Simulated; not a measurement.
# Bands of 2H-VSeTe monolayer along high-symmetry lines by spin

2H-VSeTe monolayer; a = 3.422 Å in the plane. A PBE calculation by the program (a plane-wave cutoff of 420 eV and 18 × 18 × 1 k-points). The cell of 3 atoms carries a moment of 0.99 μB. Zero is the Fermi level, the same for both spins.

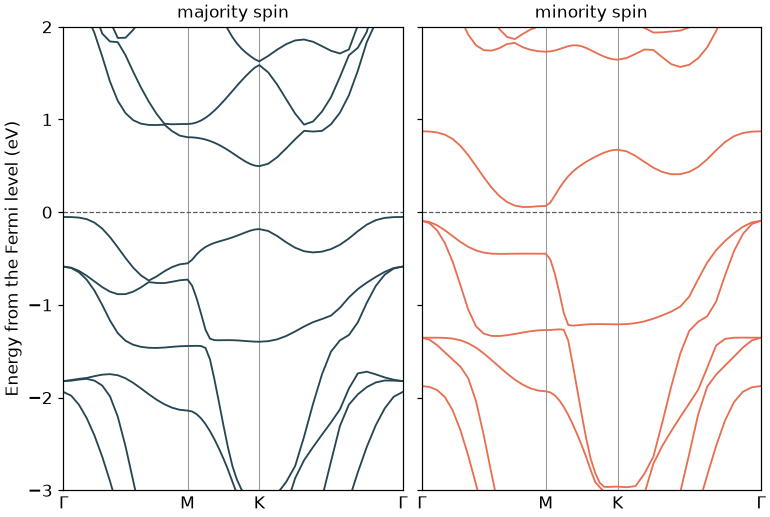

The majority spin has a gap of 0.55 eV at the Fermi level on these lines, from −0.05 to 0.50 eV. The minority spin has a gap of 0.15 eV at the Fermi level on these lines, from −0.09 to 0.06 eV. The bands are those of this one magnetic state; whether another order of the moments lies lower isn't tested here. Spin–orbit coupling is left out.

Run time: 37 s on 2 threads of Arm Neoverse V2, shared host (SCF, bands and DOS, PBE-D3(BJ), spin-polarised, VTeSe, 3 atoms, k-mesh 18×18×1, cutoff 420 eV).
